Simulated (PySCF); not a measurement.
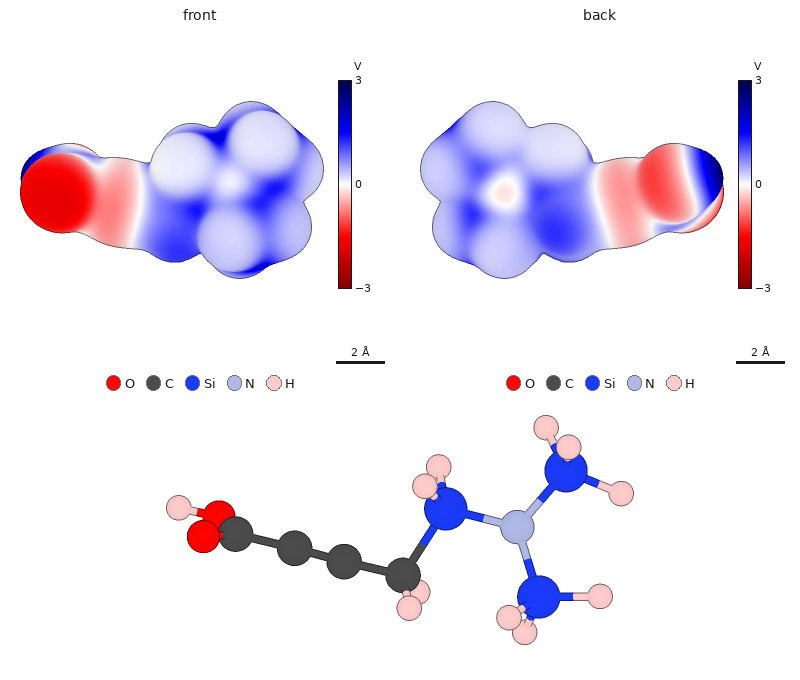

*C4H11NO2Si3 (SMILES O=C(O)C#CC[SiH2]N([SiH3])[SiH3]). The electrostatic potential painted on the density surface at 0.002 e/bohr³, seen from the front and from behind; red is negative and blue positive. The bare structure is drawn below in the same view.*

Geometry: GFN2-xTB.

Level of theory: PySCF, PBE0/pcSseg-1, SCF density, gas phase, non-relativistic.

```xyz
21

O     5.0844    0.2133   -1.4384
C     4.5379    0.2080   -0.3635
O     5.1589    0.5793    0.7721
C     3.1836   -0.1803   -0.1309
C     2.0411   -0.5368    0.0167
C     0.6791   -0.9124    0.2019
Si   -0.4461    0.6256    0.0322
N    -2.1003    0.1347    0.2494
Si   -2.6112   -1.5134   -0.0535
Si   -3.2698    1.4104    0.5061
H     6.0725    0.8345    0.5714
H     0.4040   -1.6587   -0.5428
H     0.5545   -1.3535    1.1910
H    -0.2491    1.2190   -1.2961
H    -0.0933    1.5752    1.0902
H    -4.0677   -1.5510    0.0159
H    -2.0208   -2.3718    0.9780
H    -2.1575   -1.9288   -1.3842
H    -2.6481    2.4068    1.3741
H    -3.6259    2.0086   -0.7827
H    -4.4349    0.8081    1.1472
```

### Describe the electrostatic potential map.

The most negative region (about −1.8 V) lies over O1, the most positive (about +2.5 V) over H11. O1 is a likely acceptor of a hydrogen bond.

### How polar is the molecule by this calculation?

Its dipole moment is 3.06 D.

Cost: the PBE0/pcSseg-1 NMR shielding run behind this (21 atoms in its input) took 2.2 min of wall time on one thread of Arm Neoverse N1, with a peak memory of 1.1 GiB. The host was shared with other jobs, which can slow a run.
